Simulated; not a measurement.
# CsAs3: one candidate of a structure search

Where does this trial cell of CsAs3 go when cell and atoms are let free?

Computed with an electronic-structure code (DFT PBE, scalar-relativistic, plane waves, PAW, unless a step's input says otherwise).

2 further runs of the same task are left out: 1 that didn't finish, 1 set aside as unsound or not needed.

## (1) Starting point

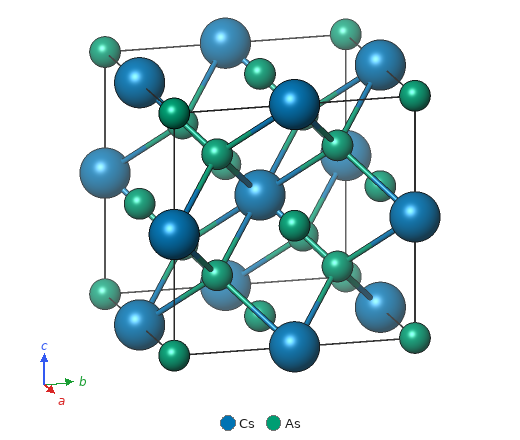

The starting structure, seen slightly off an axis (caesium blue, arsenic teal). Atoms on the faces are drawn again on the opposite ones. The cell drawn here is the conventional one.

Structure file:

```
Cs As
1.0
     0.00000    4.18034    4.18034
     4.18034    0.00000    4.18034
     4.18034    4.18034    0.00000
Cs As
1 3
Direct
  0.50000 0.50000 0.50000
  0.75000 0.75000 0.75000
  0.25000 0.25000 0.25000
  0.00000 0.00000 0.00000
```

The cell is invented: random cell by space group and Wyckoff sites (Fm-3m, No. 225). Lengths come from tabulated atomic sizes and are only a guess.

## (2) A first look at the guess

File input.yaml:

```yaml
crystal:
  lattice:
    - [0.0, 4.18034287, 4.18034287]
    - [4.18034287, 0.0, 4.18034287]
    - [4.18034287, 4.18034287, 0.0]
  atoms:
    - { symbol: Cs, position: [0.5, 0.5, 0.5] }
    - { symbol: As, position: [0.75, 0.75, 0.75] }
    - { symbol: As, position: [0.25, 0.25, 0.25] }
    - { symbol: As, position: [0.0, 0.0, 0.0] }
basis:
  ecutwfc: 420
kpoints:
  mp_grid: { grid: [4, 4, 4] }
hamiltonian:
  xc: pbe
scf:
  occupations: { method: gaussian, width: 0.1 }
  lower_state_search: "off"
output:
  forces: true
  stress: true
  eigenvalues: true
```

Run with:

```
$ dft run input.yaml --threads 1 --pin off --max-ram 2560MiB --backend cpu --events-out ev --progress --plain --runs-dir out
```

Log, cut to the lines that bear on the results:

```text
Warning: RAYON_NUM_THREADS=1 ignored (pool sized by the plan → 1); use --threads N
[...]
Pseudopotentials: kind: paw
Pseudopotential: Cs, paw, valence charge 9, recommended cutoff 420 eV (normal), Cs.paw
Pseudopotential: As, paw, valence charge 15, recommended cutoff 420 eV (normal), As.paw
Functional definition: PBE
[...]
Crystal: 4 atoms, lattice volume = 146.105 Å³
Basis set: ecut = 420 eV, 2837 PW (Γ), exchange–correlation on 80×80×80 points (8 copies of the dense FFT grid, shifted against one another)
Bands: 33, of which v1, the nominal top of the filled ones, is band 27 counted from 1 (26 counted from 0)
Symmetry: 48 space group operations
Space group: Fm-3m (ITA 225), of the structure as read, at distance tolerance 5.3e-5 Å
k-points: 8 of 64
[...]
SCF iter   1: F=—  HF=-20235.699139 eV  |F-HF|=—  |Δ(HF+E_count)|=         —  Δρ=1.48e-3  dr2=8.45e-3  ethr=1.77e-3  ⟨swp⟩=8.5  Hψ=1114  notcnv=0
[...]
SCF iter   6: F=-20235.697680 eV  HF=-20235.697680 eV  |F-HF|=3.09e-8  |Δ(HF+E_count)|=   7.19e-7  Δρ=5.53e-6  dr2=5.70e-8  ethr=1.85e-10  ⟨swp⟩=6.9  Hψ=1243  notcnv=0
[...]
SCF converged after 6 iterations
Free energy (F): -20235.697680 eV
[...]
E sigma→0 (E₀):  -20235.674128 eV
Entropy (-TS):   -0.047104 eV (-11.776 meV/atom)
Fermi energy:    5.065435 eV
[...]
--- Forces (eV/Å), atoms counted from 1 ---
  atom   1  Cs     0.00000000    -0.00000000     0.00000000
  atom   2  As     0.00000000     0.00000000     0.00000000
  atom   3  As     0.00000000     0.00000000     0.00000000
  atom   4  As    -0.00000000     0.00000000     0.00000000
[...]
--- Stress (GPa, compression-positive) ---
       -5.711778       0.000000       0.000000
        0.000000      -5.711778       0.000000
       -0.000000       0.000000      -5.711778
  P = ⅓ Tr σ = -5.7118 GPa (-57.118 kbar)
--- Band table (eV; the first three rows and the last of 8) ---
[...]
```

Wall time 4.4 s (1 thread of Arm Neoverse N1, shared host); peak memory 0.38 GiB.

Read-out: pressure -5.7 GPa, largest force 0.00 eV/Å, gap on this mesh none (metal). A cheap, loose relaxation comes first.

## (3) Coarse relaxation

input.yaml, as its differences from that of step 2:

```diff
@@ -23 +23,6 @@
   eigenvalues: true
+relax:
+  adjacent_minimum: "off"
+  f_tol: 0.04
+  max_steps: 70
+  cell: { stress_tol: 0.4 }
```

Run with:

```
$ dft run input.yaml --threads 1 --pin off --max-ram 2560MiB --backend cpu --events-out ev --progress --plain --runs-dir out
```

Log:

```text
Warning: RAYON_NUM_THREADS=1 ignored (pool sized by the plan → 1); use --threads N
Engine: dft, aarch64-unknown-linux-gnu
[... 4 set-up lines as earlier in the session ...]
  parameter kappa = 0.804
  parameter beta = 0.06672455060314922
  exchange = pbe_x(kappa = kappa, mu = beta*pi^2/3)
  correlation = pbe_c(beta = beta)
Crystal: 4 atoms, lattice volume = 146.105 Å³
Basis set: ecut = 420 eV, 2837 PW (Γ), exchange–correlation on 80×80×80 points (8 copies of the dense FFT grid, shifted against one another)
Bands: 33, of which v1, the nominal top of the filled ones, is band 27 counted from 1 (26 counted from 0)
[... 2 set-up lines as earlier in the session ...]
k-points: 8 of 64
Non-local potential: Cs, projectors of the file, l = 0: 3, l = 1: 2, l = 2: 2, l = 3: 2
Non-local potential: As, projectors of the file, l = 0: 2, l = 1: 2, l = 2: 3, l = 3: 1
PAW form: soft (Blöchl's): semilocal exchange-correlation on the pseudo side does not see the compensation charge
PAW one-centre angular grid: Cs, 194 points (default); XC on 64 Gauss nodes
PAW one-centre angular grid: As, 590 points (default); XC on 64 Gauss nodes
Initial density: superposition of atomic densities (neutral atoms: chi_scale 0, normalization atom), corrected by the library's trained network
Initial wavefunctions: pseudopotential atomic-orbital guess
Functional: x = pbe(κ = 0.804, μ = 0.2195149727645171), c = pbe(β = 0.06672455060314922)
SCF iter   1: F=—  HF=-20235.699139 eV  |F-HF|=—  |Δ(HF+E_count)|=         —  Δρ=1.48e-3  dr2=8.45e-3  ethr=1.77e-3  ⟨swp⟩=8.5  Hψ=1114  notcnv=0
preconditioner: auto → Resta (q_TF=auto, 2.311 Å⁻¹)  ε∞=4.5  [insulator: Δε(μ)=0.103 eV  Ē_g=7.710 eV  σ=0.100 eV  W_gap=0.51  n_scr=26 (ndim 8)  ℏωp=14.4 eV  f_vac=0.000  D(μ)=9.52/eV (n_scr^D=112)  ε∞_Penn≈4.5]
SCF iter   2: F=—  HF=-20235.698051 eV  |F-HF|=—  |Δ(HF+E_count)|=   1.09e-3  Δρ=7.35e-4  dr2=2.02e-3  ethr=1.56e-5  ⟨swp⟩=1.8  Hψ=460  notcnv=0
SCF iter   3: F=—  HF=-20235.697785 eV  |F-HF|=—  |Δ(HF+E_count)|=   2.66e-4  Δρ=2.29e-4  dr2=1.68e-4  ethr=3.73e-6  ⟨swp⟩=2.1  Hψ=463  notcnv=0
SCF iter   4: F=—  HF=-20235.697678 eV  |F-HF|=—  |Δ(HF+E_count)|=   1.07e-4  Δρ=1.05e-4  dr2=2.79e-5  ethr=3.12e-7  ⟨swp⟩=2.0  Hψ=458  notcnv=0
SCF iter   5: F=—  HF=-20235.697680 eV  |F-HF|=—  |Δ(HF+E_count)|=   1.74e-6  Δρ=3.93e-5  dr2=2.64e-6  ethr=5.17e-8  ⟨swp⟩=2.0  Hψ=316  notcnv=0
SCF iter   6: F=-20235.697680 eV  HF=-20235.697680 eV  |F-HF|=3.09e-8  |Δ(HF+E_count)|=   7.19e-7  Δρ=5.53e-6  dr2=5.70e-8  ethr=1.85e-10  ⟨swp⟩=6.9  Hψ=1252  notcnv=0
SCF 1 converged in 6 iterations: F = -20235.697680 eV  dr2 = 5.70e-8
relax step   1: F+E_penalty+E_count = -20235.69768044 eV  Δ(F+E_penalty+E_count) = +0.000e0 eV  max|allowed force component| = 1.735e-18 eV/Å  Δτ_max = 0.0000 Å  P = -5.712 GPa  Ω = 146.105 Å³  (6 SCF iters, dr2 threshold 1.00e-7 eV, accepted)
Crystal: 4 atoms, lattice volume = 125.762 Å³
Basis set: ecut = 420 eV, 2445 PW (Γ), exchange–correlation on 80×80×80 points (8 copies of the dense FFT grid, shifted against one another)
Initial density: handed on by an earlier stage of this run
Initial wavefunctions: those handed on with the density
iter 1 solved again at ethr=8.92e-5 eV; its pass at ethr=3.10e-3 eV (dr2=4.81e-2 eV) is discarded
SCF iter   1: F=—  HF=-20236.368815 eV  |F-HF|=—  |Δ(HF+E_count)|=         —  Δρ=3.45e-3  dr2=4.86e-2  ethr=8.92e-5  ⟨swp⟩=1.1  Hψ=1328  notcnv=0
preconditioner: auto → Kerker (q_TF=auto, 2.370 Å⁻¹)  [metal: Δε(μ)=0.082 eV  Ē_g=8.055 eV  σ=0.100 eV  W_gap=0.40  n_scr=26 (ndim 8)  ℏωp=15.5 eV  f_vac=0.000  D(μ)=7.77/eV (n_scr^D=64)]
SCF iter   2: F=—  HF=-20236.363103 eV  |F-HF|=—  |Δ(HF+E_count)|=   5.71e-3  Δρ=2.20e-3  dr2=2.08e-2  ethr=8.92e-5  ⟨swp⟩=1.0  Hψ=264  notcnv=0
SCF iter   3: F=—  HF=-20236.358662 eV  |F-HF|=—  |Δ(HF+E_count)|=   4.44e-3  Δρ=4.37e-4  dr2=6.25e-4  ethr=3.85e-5  ⟨swp⟩=2.0  Hψ=293  notcnv=0
SCF iter   4: F=—  HF=-20236.358498 eV  |F-HF|=—  |Δ(HF+E_count)|=   1.64e-4  Δρ=2.81e-4  dr2=1.97e-4  ethr=1.16e-6  ⟨swp⟩=2.0  Hψ=482  notcnv=0
SCF iter   5: F=—  HF=-20236.358450 eV  |F-HF|=—  |Δ(HF+E_count)|=   4.85e-5  Δρ=7.94e-5  dr2=1.90e-5  ethr=3.65e-7  ⟨swp⟩=2.0  Hψ=345  notcnv=0
SCF iter   6: F=—  HF=-20236.358446 eV  |F-HF|=—  |Δ(HF+E_count)|=   4.03e-6  Δρ=2.32e-5  dr2=7.99e-7  ethr=3.53e-8  ⟨swp⟩=2.0  Hψ=445  notcnv=0
SCF iter   7: F=-20236.358445 eV  HF=-20236.358445 eV  |F-HF|=1.04e-7  |Δ(HF+E_count)|=   7.51e-7  Δρ=1.16e-5  dr2=1.98e-7  ethr=7.41e-10  ⟨swp⟩=6.8  Hψ=1163  notcnv=0
SCF 2 converged in 7 iterations: F = -20236.358445 eV  dr2 = 1.98e-7
relax step   2: F+E_penalty+E_count = -20236.35844498 eV  Δ(F+E_penalty+E_count) = -6.608e-1 eV  max|allowed force component| = 1.388e-17 eV/Å  Δτ_max = 0.0000 Å  P = -4.407 GPa  Ω = 125.762 Å³  energy of the carried Pulay correction = +1.252e-3 eV  (7 SCF iters, dr2 threshold 4.00e-7 eV, accepted)
Crystal: 4 atoms, lattice volume = 107.401 Å³
Basis set: ecut = 420 eV, 2085 PW (Γ), exchange–correlation on 80×80×80 points (8 copies of the dense FFT grid, shifted against one another)
iter 1 solved again at ethr=7.43e-5 eV; its pass at ethr=3.10e-3 eV (dr2=4.01e-2 eV) is discarded
SCF iter   1: F=—  HF=-20236.698754 eV  |F-HF|=—  |Δ(HF+E_count)|=         —  Δρ=3.67e-3  dr2=4.03e-2  ethr=7.43e-5  ⟨swp⟩=1.0  Hψ=1349  notcnv=0
preconditioner: auto → Resta (q_TF=auto, 2.433 Å⁻¹)  ε∞=4.9  [insulator: Δε(μ)=0.153 eV  Ē_g=8.470 eV  σ=0.100 eV  W_gap=0.50  n_scr=26 (ndim 8)  ℏωp=16.8 eV  f_vac=0.000  D(μ)=4.09/eV (n_scr^D=26)  ε∞_Penn≈4.9]
SCF iter   2: F=—  HF=-20236.693778 eV  |F-HF|=—  |Δ(HF+E_count)|=   4.98e-3  Δρ=2.07e-3  dr2=1.28e-2  ethr=7.43e-5  ⟨swp⟩=1.0  Hψ=264  notcnv=0
preconditioner: auto → Kerker (q_TF=auto, 2.433 Å⁻¹)  [metal: Δε(μ)=0.093 eV  Ē_g=8.463 eV  σ=0.100 eV  W_gap=0.47  n_scr=26 (ndim 8)  ℏωp=16.8 eV  f_vac=0.000  D(μ)=4.00/eV (n_scr^D=26)]
SCF iter   3: F=—  HF=-20236.691537 eV  |F-HF|=—  |Δ(HF+E_count)|=   2.24e-3  Δρ=2.36e-4  dr2=6.35e-5  ethr=2.37e-5  ⟨swp⟩=2.0  Hψ=286  notcnv=0
SCF iter   4: F=—  HF=-20236.691551 eV  |F-HF|=—  |Δ(HF+E_count)|=   1.41e-5  Δρ=1.35e-4  dr2=9.19e-6  ethr=1.18e-7  ⟨swp⟩=2.0  Hψ=482  notcnv=0
SCF iter   5: F=—  HF=-20236.691564 eV  |F-HF|=—  |Δ(HF+E_count)|=   1.31e-5  Δρ=2.02e-5  dr2=7.36e-7  ethr=1.70e-8  ⟨swp⟩=2.0  Hψ=480  notcnv=0
SCF iter   6: F=-20236.691564 eV  HF=-20236.691564 eV  |F-HF|=1.21e-7  |Δ(HF+E_count)|=   1.31e-8  Δρ=9.36e-6  dr2=1.50e-7  ethr=7.41e-10  ⟨swp⟩=5.6  Hψ=1044  notcnv=0
SCF 3 converged in 6 iterations: F = -20236.691564 eV  dr2 = 1.50e-7
relax step   3: F+E_penalty+E_count = -20236.69156364 eV  Δ(F+E_penalty+E_count) = -3.331e-1 eV  max|allowed force component| = 1.677e-17 eV/Å  Δτ_max = 0.0000 Å  P = -0.766 GPa  Ω = 107.401 Å³  energy of the carried Pulay correction = +2.555e-3 eV  (6 SCF iters, dr2 threshold 4.00e-7 eV, accepted)
Crystal: 4 atoms, lattice volume = 104.207 Å³
iter 1 solved again at ethr=3.81e-6 eV; its pass at ethr=3.10e-3 eV (dr2=2.06e-3 eV) is discarded
SCF iter   1: F=—  HF=-20236.696814 eV  |F-HF|=—  |Δ(HF+E_count)|=         —  Δρ=8.47e-4  dr2=2.08e-3  ethr=3.81e-6  ⟨swp⟩=2.0  Hψ=1295  notcnv=0
preconditioner: auto → Kerker (q_TF=auto, 2.445 Å⁻¹)  [metal: Δε(μ)=0.098 eV  Ē_g=8.550 eV  σ=0.100 eV  W_gap=0.48  n_scr=26 (ndim 8)  ℏωp=17.1 eV  f_vac=0.000  D(μ)=3.57/eV (n_scr^D=26)]
SCF iter   2: F=—  HF=-20236.696614 eV  |F-HF|=—  |Δ(HF+E_count)|=   2.00e-4  Δρ=5.36e-4  dr2=8.46e-4  ethr=3.81e-6  ⟨swp⟩=1.0  Hψ=264  notcnv=0
preconditioner: auto → Resta (q_TF=auto, 2.445 Å⁻¹)  ε∞=5.0  [insulator: Δε(μ)=0.104 eV  Ē_g=8.549 eV  σ=0.100 eV  W_gap=0.51  n_scr=26 (ndim 8)  ℏωp=17.1 eV  f_vac=0.000  D(μ)=3.54/eV (n_scr^D=26)  ε∞_Penn≈5.0]
SCF iter   3: F=—  HF=-20236.696478 eV  |F-HF|=—  |Δ(HF+E_count)|=   1.36e-4  Δρ=6.99e-5  dr2=8.20e-6  ethr=1.57e-6  ⟨swp⟩=1.8  Hψ=272  notcnv=0
SCF iter   4: F=—  HF=-20236.696478 eV  |F-HF|=—  |Δ(HF+E_count)|=   2.50e-7  Δρ=3.82e-5  dr2=5.17e-7  ethr=1.52e-8  ⟨swp⟩=2.0  Hψ=480  notcnv=0
iter 5 did not close the SCF: its close was put off for the readings that it lacked (scf_convergence_deferred on its scf_iter line)
SCF iter   5: F=-20236.696479 eV  HF=-20236.696479 eV  |F-HF|=4.88e-8  |Δ(HF+E_count)|=   7.28e-7  Δρ=4.87e-6  dr2=6.59e-8  ethr=9.57e-10  ⟨swp⟩=2.0  Hψ=481  notcnv=0
SCF iter   6: F=-20236.696479 eV  HF=-20236.696479 eV  |F-HF|=6.88e-10  |Δ(HF+E_count)|=   6.88e-9  Δρ=1.16e-6  dr2=1.97e-9  ethr=1.22e-10  ⟨swp⟩=2.2  Hψ=814  notcnv=0
SCF 4 converged in 6 iterations: F = -20236.696479 eV  dr2 = 1.97e-9
relax step   4: F+E_penalty+E_count = -20236.69647880 eV  Δ(F+E_penalty+E_count) = -4.915e-3 eV  max|allowed force component| = 1.764e-17 eV/Å  Δτ_max = 0.0000 Å  P = +0.329 GPa  Ω = 104.207 Å³  energy of the carried Pulay correction = +2.801e-3 eV  (6 SCF iters, dr2 threshold 4.00e-7 eV, accepted)
Basis set: ecut = 420 eV, 2085 PW (Γ), exchange–correlation on 72×72×72 points (8 copies of the dense FFT grid, shifted against one another)
Initial wavefunctions: pseudopotential atomic-orbital guess (no wavefunctions were taken with the density)
iter 1 solved again at ethr=2.14e-7 eV; its pass at ethr=3.10e-3 eV (dr2=1.16e-4 eV) is discarded
SCF iter   1: F=—  HF=-20236.694566 eV  |F-HF|=—  |Δ(HF+E_count)|=         —  Δρ=1.03e-4  dr2=2.11e-6  ethr=2.14e-7  ⟨swp⟩=3.0  Hψ=1724  notcnv=0
preconditioner: auto → Resta (q_TF=auto, 2.445 Å⁻¹)  ε∞=5.0  [insulator: Δε(μ)=0.114 eV  Ē_g=8.549 eV  σ=0.100 eV  W_gap=0.56  n_scr=26 (ndim 8)  ℏωp=17.1 eV  f_vac=0.000  D(μ)=3.48/eV (n_scr^D=26)  ε∞_Penn≈5.0]
SCF iter   2: F=—  HF=-20236.694574 eV  |F-HF|=—  |Δ(HF+E_count)|=   7.80e-6  Δρ=6.64e-5  dr2=1.59e-6  ethr=3.90e-9  ⟨swp⟩=2.0  Hψ=480  notcnv=0
SCF iter   3: F=—  HF=-20236.694576 eV  |F-HF|=—  |Δ(HF+E_count)|=   1.59e-6  Δρ=2.60e-5  dr2=2.60e-7  ethr=2.95e-9  ⟨swp⟩=2.0  Hψ=352  notcnv=0
SCF iter   4: F=—  HF=-20236.694576 eV  |F-HF|=—  |Δ(HF+E_count)|=   1.27e-7  Δρ=2.73e-6  dr2=3.43e-9  ethr=4.82e-10  ⟨swp⟩=3.0  Hψ=498  notcnv=0
iter 5 did not close the SCF: its close was put off for the readings that it lacked (scf_convergence_deferred on its scf_iter line)
SCF iter   5: F=-20236.694576 eV  HF=-20236.694576 eV  |F-HF|=1.09e-11  |Δ(HF+E_count)|=  6.84e-10  Δρ=1.30e-7  dr2=9.50e-12  ethr=6.35e-12  ⟨swp⟩=2.0  Hψ=480  notcnv=0
SCF iter   6: F=-20236.694576 eV  HF=-20236.694576 eV  |F-HF|=0.00e0  |Δ(HF+E_count)|=    0.00e0  Δρ=5.38e-8  dr2=3.27e-12  ethr=1.00e-12  ⟨swp⟩=2.4  Hψ=820  notcnv=0
SCF 5 converged in 6 iterations: F = -20236.694576 eV  dr2 = 3.27e-12
relax step   5: F+E_penalty+E_count = -20236.69457587 eV  Δ(F+E_penalty+E_count) = +1.903e-3 eV  max|allowed force component| = 1.475e-17 eV/Å  Δτ_max = 0.0000 Å  P = +0.320 GPa  Ω = 104.207 Å³  stress off target by 3.20e-1 GPa  SCF on the basis re-selected at this cell (its energy is not comparable with the rows above)  (6 SCF iters)
basis re-selected at this cell: Δ(F+E_penalty+E_count) = +1.903e-3 eV, ΔP = -0.008 GPa vs the last step (what re-selecting the basis moved, of the pressure what is left beyond the Pulay correction that the steps carried, after the strain that the cell walked since its last selection, with what the two solves' SCF thresholds leave and, on support functions, any second-order correction that the steps lacked; it is no measure of the basis error at this ecutwfc). The dense FFT grid was sized anew with the basis: this SCF ran on 36×36×36 points, the steps before it on 40×40×40, so part of this shift can come from that change (see relax.cell in the input reference). This SCF's stress stands 3.20e-1 GPa from its target on what of the cell is left free (relax.cell.stress_tol is 4.00e-1 GPa) and its largest allowed force component is 1.47e-17 eV/Å (relax.f_tol is 4.00e-2 eV/Å): within both
SCF converged after 6 iterations
Free energy (F): -20236.694576 eV
Harris-Foulkes:  -20236.694576 eV  (|F-HF|=0.00e0)
Internal energy: -20236.677158 eV  (E = F + TS)
E sigma→0 (E₀):  -20236.685867 eV
Entropy (-TS):   -0.017418 eV (-4.354 meV/atom)
Fermi energy:    9.079023 eV
--- Per-component energies (eV) ---
  E_band       = -754.750237
  E_kinetic    = 447.739550
  E_local      = -5485.553136  (includes V_loc(G=0)·N_el)
  E_nonlocal   = -1983.310017
  E_hartree    = 2973.788316
  E_xc         = -410.472239
  E_vxc        = -362.107223  (∫ρ·V_xc dr)
  E_paw        = -10568.808498  (= ΣΔE_a)
  E_vpaw       = 680.903972  (= ΣTr[D̂ρ^β])
  E_aug_tail   = 0.000025  (compensation charges beyond the density's cutoff)
  E_ewald      = -5210.061159
  E_smearing   = -0.017418  (= −TS)
  E_closure    = 0.000000  (closes the sum)
  Σ components = -20236.694576   (vs F -20236.694576, Δ=0.00e0)
--- Forces (eV/Å), atoms counted from 1 ---
  atom   1  Cs     0.00000000    -0.00000000    -0.00000000
  atom   2  As     0.00000000     0.00000000     0.00000000
  atom   3  As     0.00000000    -0.00000000    -0.00000000
  atom   4  As    -0.00000000     0.00000000     0.00000000
  max |Σ_I F_I| component: 8.10e-18 eV/Å
--- Stress (GPa, compression-positive) ---
        0.320244       0.000000      -0.000000
       -0.000000       0.320244       0.000000
       -0.000000       0.000000       0.320244
  P = ⅓ Tr σ = 0.3202 GPa (3.202 kbar)
--- Band table (eV; the first three rows and the last of 8) ---
  k-point 0: bands = ["-27.0254", "-27.0254", "-27.0211", "-27.0211", "-27.0211", "-26.6069", "-26.6069", "-26.6069", "-26.6054", "-26.6054", "-26.6054", "-26.6053", "-26.6053", "-26.6012", "-26.6012", "-12.0152", "-2.7615", "-0.2044", "0.7031", "0.8775", "0.8775", "0.8775", "6.5369", "6.5369", "6.5369", "7.1306", "7.1306", "7.1306", "11.4219", "11.4219", "11.4219", "12.1979", "12.1979"]
  k-point 1: bands = ["-27.0254", "-27.0254", "-27.0211", "-27.0211", "-27.0211", "-26.6066", "-26.6066", "-26.6066", "-26.6056", "-26.6056", "-26.6056", "-26.6047", "-26.6047", "-26.6018", "-26.6018", "-11.9918", "-2.7145", "-0.6256", "0.1930", "0.8199", "0.8199", "1.3478", "6.2119", "6.2119", "6.8415", "7.6764", "7.6764", "9.1564", "9.8567", "10.9826", "10.9826", "13.6215", "13.6215"]
  k-point 2: bands = ["-27.0254", "-27.0254", "-27.0212", "-27.0212", "-27.0211", "-26.6062", "-26.6061", "-26.6061", "-26.6061", "-26.6060", "-26.6060", "-26.6033", "-26.6033", "-26.6033", "-26.6033", "-11.9682", "-2.5785", "-1.1582", "-0.2249", "0.7664", "0.7664", "2.0444", "5.9132", "5.9132", "6.9491", "8.6444", "8.6444", "9.3787", "10.1423", "10.1423", "11.0729", "15.8538", "16.2211"]
  k-point 7: bands = ["-27.0254", "-27.0254", "-27.0212", "-27.0211", "-27.0211", "-26.6066", "-26.6065", "-26.6060", "-26.6060", "-26.6057", "-26.6056", "-26.6044", "-26.6044", "-26.6022", "-26.6022", "-11.9535", "-1.7131", "-1.7131", "-1.4684", "0.8908", "1.6227", "1.6227", "5.2537", "7.2160", "7.2160", "8.5315", "9.5643", "9.7838", "10.4942", "10.5231", "10.5231", "14.7953", "15.3523"]
--- Relaxed structure (4 steps of the walk, 4 accepted, 1 SCFs on fresh bases) ---
  F+E_penalty+E_count = -20236.69457587 eV   max|allowed force component| = 1.475e-17 eV/Å   (the final SCF, on the basis selected at the relaxed cell)
  cell:  # Å, volume = 104.2070 Å³
    - [2.1432408613367077e-33, 3.7349859505765304, 3.7349859505765304]
    - [3.7349859505765304, 6.783214018792257e-34, 3.7349859505765304]
    - [3.7349859505765304, 3.7349859505765304, -4.331066227961251e-34]
  atoms:
    - { symbol: Cs, position: [0.5, 0.5, 0.5] }
    - { symbol: As, position: [0.75, 0.75, 0.75] }
    - { symbol: As, position: [0.25, 0.25, 0.25] }
    - { symbol: As, position: [2.4025358794135535e-35, 5.227990059697656e-35, -1.172773444258052e-35] }
```

Run time: 23 s. Hardware: 1 thread of Arm Neoverse N1, shared host; peak memory 0.4 GiB.

The steps of the relaxation:

```
step  E - E(step 1) (eV/cell)  largest force component (eV/Å)  pressure (GPa)  volume (Å³)
   1                   0.0000                          0.0000           -5.71       146.11
   2                  -0.6608                          0.0000           -4.41       125.76
   3                  -0.9939                          0.0000           -0.77       107.40
   4                  -0.9988                          0.0000            0.33       104.21
   5                  -0.9969                          0.0000            0.32       104.21
```

Step 1 is the start. Step 5 repeats the geometry before it on a plane-wave basis chosen anew for that cell, so its energy need not be comparable with the rows above.

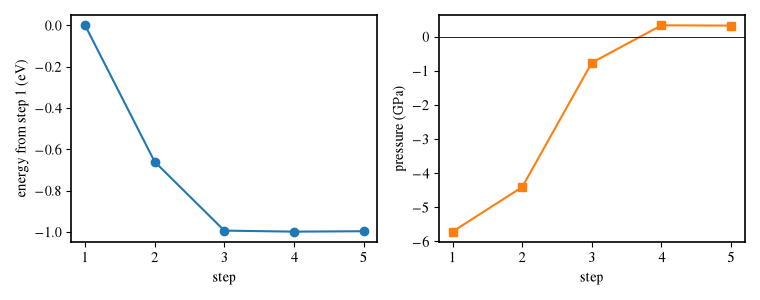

Energy and pressure along the relaxation.

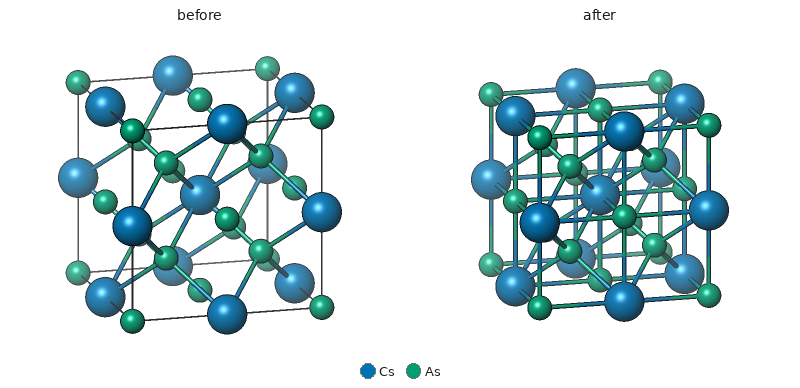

Before and after, at one scale.

Lengths and angles in the start's conventional setting:

|  | before | after | change |
| --- | --- | --- | --- |
| a (Å) | 8.361 | 7.470 | -10.7 % |
| b (Å) | 8.361 | 7.470 | -10.7 % |
| c (Å) | 8.361 | 7.470 | -10.7 % |
| volume (Å³/atom) | 36.53 | 26.05 | -28.7 % |
| shortest distance (Å) | 3.620 | 3.235 | -10.7 % |
| space group (0.01 Å) | Fm-3m | Fm-3m | same |

The run keeps the 48 symmetry operations of the start, so it could not have lowered the symmetry.

(Part 1 of 2 ends here.)
